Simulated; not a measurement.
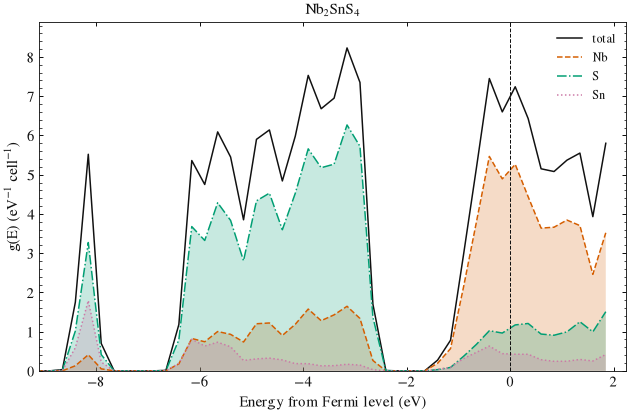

Density of states. Energies are counted from the Fermi level. The partial curves are projected on Löwdin-orthogonalised atomic shells.

The material is Nb₂SnS₄, space group P1, 7 atoms in the cell, a cell with substituted atoms.

Level of theory: DFT with PBE, PAW plane waves, 4×4×4 k mesh, 420 eV cutoff.

Question: Metal or insulator, and how many states lie at the Fermi level?

Answer: It is a metal. The density of states at the Fermi level is about 6.9 per eV and cell (mean within 0.25 eV), or 0.99 per atom.

Question: Which states dominate at the Fermi level?

Answer: By projected weight, the states within 0.3 eV of the Fermi level are Nb (75 %) and S (15 %).

The run is magnetic, with a net spin moment of 1.8 μB a cell, so time reversal doesn't pair the spinor levels. The structure was built from a prototype or by substitution, so it need not be a known phase. The atoms aren't at rest in this cell (largest force 4.4 eV/Å), so the relaxed material can differ. The cell is at 5 GPa in this functional.

The run behind this (7 atoms in its input) took 63 s of wall time on 4 threads (processor not recorded). The program was a development build.
